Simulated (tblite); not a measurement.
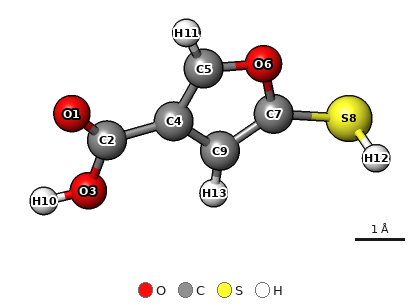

**Figure 1.** The structure as given in the input (ball-and-stick view, seen at a tilt; atoms are numbered from 1 in the order of the input).

# Run report: C₅H₄O₃S, saddle-point search

The run: saddle-point search of C₅H₄O₃S. Method and program: GFN2-xTB saddle search (eigenvector following) and harmonic vibrations, gas phase (tblite 0.8.0).

## Input
```
{"job": {"xc": "GFN2-xTB", "basis": "xTB", "kind": "saddle"}, "charge": 0, "multiplicity": 1}
O     -2.805690     0.626143    -0.521799
C     -1.962937     0.007762     0.077486
O     -2.256907    -0.856661     1.057231
C     -0.523668     0.102946    -0.185451
C      0.048936     0.833863    -1.197532
O      1.369642     0.696969    -1.185751
C      1.680639    -0.124326    -0.156297
S      3.376823    -0.535446     0.069616
C      0.554790    -0.531965     0.492847
H     -3.218148    -0.898246     1.182384
H     -0.393731     1.458322    -1.948169
H      3.640464     0.405759     0.978325
H      0.489785    -1.185120     1.337109
```

The first line tells a small driver script what to run in tblite; the rest is the geometry in Å.

Run on 1 CPU thread, shared host.

Command:
```bash
OMP_NUM_THREADS=1 python <driver script> task.json out
```

## The program's output
```
step      E/eV     max force
  0    -766.82159   0.0429
  1    -766.82384   0.1179
  2    -766.82333   0.0350
  3    -766.82398   0.0815
  4    -766.82385   0.0281
  5    -766.82407   0.0271
  6    -766.82408   0.0000
lowest wavenumbers (cm-1): -187.9 55.5 116.7 122.0 250.4 261.8
```

## Trajectory as extended XYZ (Å, eV, eV/Å), 7 frames, from step=0 to step=6
```
13
Properties=species:S:1:pos:R:3:forces:R:3 step=0 energy=-766.82159
O    -2.8057    0.6261   -0.5218   -0.0030  -0.0070   0.0120
C    -1.9629    0.0078    0.0775    0.0150  -0.0130  -0.0080
O    -2.2569   -0.8567    1.0572    0.0100   0.0080   0.0040
C    -0.5237    0.1029   -0.1855   -0.0020  -0.0060  -0.0240
C     0.0489    0.8339   -1.1975    0.0020   0.0110  -0.0050
O     1.3696    0.6970   -1.1858    0.0010   0.0240   0.0000
C     1.6806   -0.1243   -0.1563   -0.0100   0.0070  -0.0050
S     3.3768   -0.5354    0.0696   -0.0060  -0.0380   0.0190
C     0.5548   -0.5320    0.4928   -0.0140  -0.0010  -0.0100
H    -3.2181   -0.8982    1.1824    0.0110   0.0060   0.0120
H    -0.3937    1.4583   -1.9482   -0.0020  -0.0040   0.0020
H     3.6405    0.4058    0.9783   -0.0060   0.0150   0.0070
H     0.4898   -1.1851    1.3371    0.0040  -0.0020  -0.0040
13
Properties=species:S:1:pos:R:3:forces:R:3 step=1 energy=-766.82384
O    -2.8233    0.5661   -0.5543    0.0690  -0.0640   0.0710
C    -1.9613   -0.0071    0.0640   -0.0690   0.0030   0.0060
O    -2.2252   -0.8199    1.0989   -0.0060   0.0640  -0.0780
C    -0.5263    0.0971   -0.2147   -0.0050   0.0000  -0.0010
C     0.0512    0.8486   -1.2090   -0.0030  -0.0040   0.0040
O     1.3735    0.7201   -1.1856   -0.0080  -0.0080   0.0100
C     1.6782   -0.1191   -0.1683   -0.0010   0.0000   0.0020
S     3.3707   -0.5308    0.0840    0.0000   0.0170   0.0180
C     0.5487   -0.5434    0.4626    0.0080   0.0020  -0.0040
H    -3.1828   -0.8644    1.2489    0.0180   0.0030  -0.0060
H    -0.3873    1.4840   -1.9527    0.0000  -0.0020   0.0030
H     3.6042    0.3816    1.0322   -0.0060  -0.0170  -0.0180
H     0.4796   -1.2128    1.2939    0.0020   0.0050  -0.0060
13
Properties=species:S:1:pos:R:3:forces:R:3 step=2 energy=-766.82333
O    -2.8139    0.6088   -0.5240   -0.0240   0.0170  -0.0190
C    -1.9615    0.0030    0.0734    0.0280  -0.0080  -0.0040
O    -2.2396   -0.8457    1.0707    0.0040  -0.0150   0.0270
C    -0.5249    0.1005   -0.2011    0.0000  -0.0030  -0.0100
C     0.0499    0.8387   -1.2064    0.0020   0.0060  -0.0030
O     1.3714    0.7054   -1.1891    0.0020   0.0130  -0.0020
C     1.6793   -0.1218   -0.1634   -0.0030   0.0030  -0.0020
S     3.3735   -0.5321    0.0788   -0.0020  -0.0180   0.0060
C     0.5518   -0.5357    0.4779   -0.0080  -0.0010  -0.0030
H    -3.1984   -0.8863    1.2122    0.0030   0.0020   0.0060
H    -0.3908    1.4660   -1.9557   -0.0010  -0.0010   0.0010
H     3.6183    0.3933    1.0092   -0.0020   0.0080   0.0050
H     0.4850   -1.1943    1.3176    0.0010  -0.0030   0.0000
13
Properties=species:S:1:pos:R:3:forces:R:3 step=3 energy=-766.82398
O    -2.8235    0.5662   -0.5529    0.0480  -0.0440   0.0490
C    -1.9612   -0.0070    0.0642   -0.0470   0.0040   0.0020
O    -2.2242   -0.8196    1.0984    0.0010   0.0430  -0.0530
C    -0.5264    0.0971   -0.2151   -0.0010   0.0010  -0.0010
C     0.0512    0.8485   -1.2093   -0.0020  -0.0020   0.0030
O     1.3734    0.7199   -1.1858   -0.0040  -0.0050   0.0060
C     1.6782   -0.1191   -0.1684   -0.0020   0.0000   0.0010
S     3.3704   -0.5307    0.0848    0.0000   0.0040   0.0040
C     0.5486   -0.5434    0.4623    0.0040   0.0010  -0.0020
H    -3.1815   -0.8641    1.2487    0.0030   0.0010  -0.0020
H    -0.3873    1.4839   -1.9530    0.0000  -0.0010   0.0020
H     3.6025    0.3812    1.0325   -0.0010  -0.0040  -0.0040
H     0.4796   -1.2128    1.2935    0.0010   0.0030  -0.0040
13
Properties=species:S:1:pos:R:3:forces:R:3 step=4 energy=-766.82385
O    -2.8191    0.5941   -0.5302   -0.0180   0.0120  -0.0180
C    -1.9609   -0.0006    0.0701    0.0170  -0.0040   0.0000
O    -2.2297   -0.8368    1.0809   -0.0010  -0.0110   0.0190
C    -0.5257    0.0995   -0.2096    0.0000  -0.0020  -0.0020
C     0.0504    0.8426   -1.2105    0.0010   0.0020  -0.0010
O     1.3723    0.7115   -1.1899    0.0010   0.0050  -0.0010
C     1.6786   -0.1199   -0.1671    0.0000   0.0010   0.0000
S     3.3714   -0.5309    0.0831    0.0000  -0.0020   0.0040
C     0.5500   -0.5378    0.4695   -0.0020  -0.0010  -0.0010
H    -3.1874   -0.8785    1.2300    0.0030   0.0020   0.0020
H    -0.3892    1.4722   -1.9585    0.0000   0.0010   0.0000
H     3.6071    0.3849    1.0258   -0.0020  -0.0010  -0.0010
H     0.4822   -1.2001    1.3063    0.0000  -0.0030   0.0000
13
Properties=species:S:1:pos:R:3:forces:R:3 step=5 energy=-766.82407
O    -2.8228    0.5695   -0.5493    0.0160  -0.0150   0.0160
C    -1.9610   -0.0062    0.0653   -0.0140   0.0030  -0.0020
O    -2.2248   -0.8214    1.0957    0.0040   0.0130  -0.0150
C    -0.5262    0.0972   -0.2143    0.0010   0.0010  -0.0010
C     0.0508    0.8475   -1.2095   -0.0010   0.0000   0.0010
O     1.3730    0.7188   -1.1866   -0.0010  -0.0010   0.0020
C     1.6783   -0.1190   -0.1686   -0.0020   0.0000   0.0000
S     3.3707   -0.5299    0.0842    0.0000  -0.0030  -0.0030
C     0.5492   -0.5426    0.4631    0.0000   0.0000   0.0000
H    -3.1819   -0.8653    1.2459   -0.0040   0.0000   0.0010
H    -0.3881    1.4819   -1.9538    0.0000  -0.0010   0.0010
H     3.6020    0.3804    1.0328    0.0010   0.0030   0.0030
H     0.4806   -1.2109    1.2951    0.0000   0.0010  -0.0010
13
Properties=species:S:1:pos:R:3:forces:R:3 step=6 energy=-766.82408
O    -2.8232    0.5652   -0.5520    0.0000   0.0000   0.0000
C    -1.9611   -0.0072    0.0646    0.0000   0.0000   0.0000
O    -2.2244   -0.8186    1.0976    0.0000   0.0000   0.0000
C    -0.5262    0.0968   -0.2148    0.0000   0.0000   0.0000
C     0.0508    0.8481   -1.2091    0.0000   0.0000   0.0000
O     1.3731    0.7199   -1.1859    0.0000   0.0000   0.0000
C     1.6783   -0.1189   -0.1687    0.0000   0.0000   0.0000
S     3.3708   -0.5298    0.0840    0.0000   0.0000   0.0000
C     0.5491   -0.5433    0.4623    0.0000   0.0000   0.0000
H    -3.1817   -0.8629    1.2477    0.0000   0.0000   0.0000
H    -0.3881    1.4834   -1.9527    0.0000   0.0000   0.0000
H     3.6019    0.3800    1.0336    0.0000   0.0000   0.0000
H     0.4806   -1.2126    1.2935    0.0000   0.0000   0.0000
```

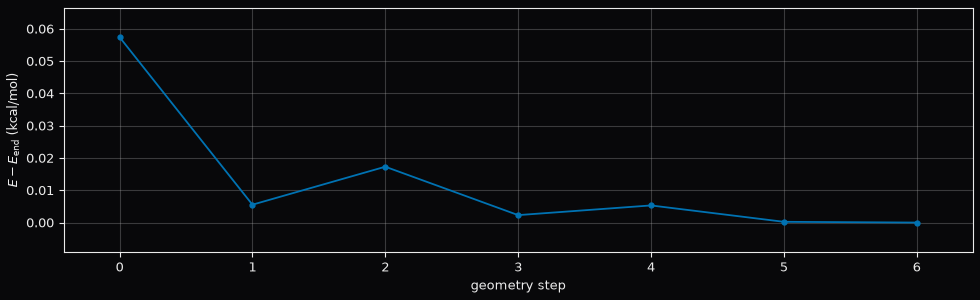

**Figure 2.** Progress of the saddle-point search, step by step (steps are counted from 0).

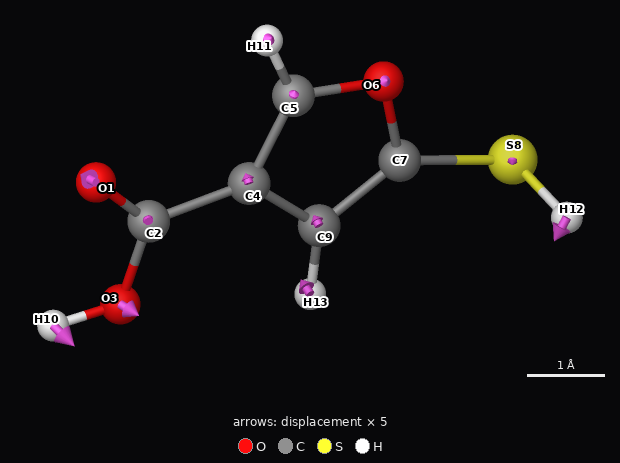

**Figure 3.** The starting structure with the displacements as pink arrows, magnified 5 times (ball-and-stick view, seen at a tilt). The two geometries are laid on each other by the best rigid fit. The atom that moves furthest after the best rigid fit is H10 (0.083 Å). By element the largest moves are H 0.083 Å, O 0.070 Å, C 0.033 Å, S 0.017 Å. After 6 geometry steps the energy has fallen by 0.06 kcal/mol. The largest force component goes from 0.038 to under 0.0001 eV/Å. (Atoms are counted from 1 in the order of the input.)

## Summary

```json
{"quantity": "outcome", "value": "converged"}
{"quantity": "total energy", "value": "−766.8241 eV"}
{"quantity": "point group", "value": "C1"}
{"quantity": "wall time", "value": "3.9 s"}
{"quantity": "peak memory", "value": "0.19 GiB"}
```

Hardware: one thread of Arm Neoverse N1. The machine was shared with other jobs.
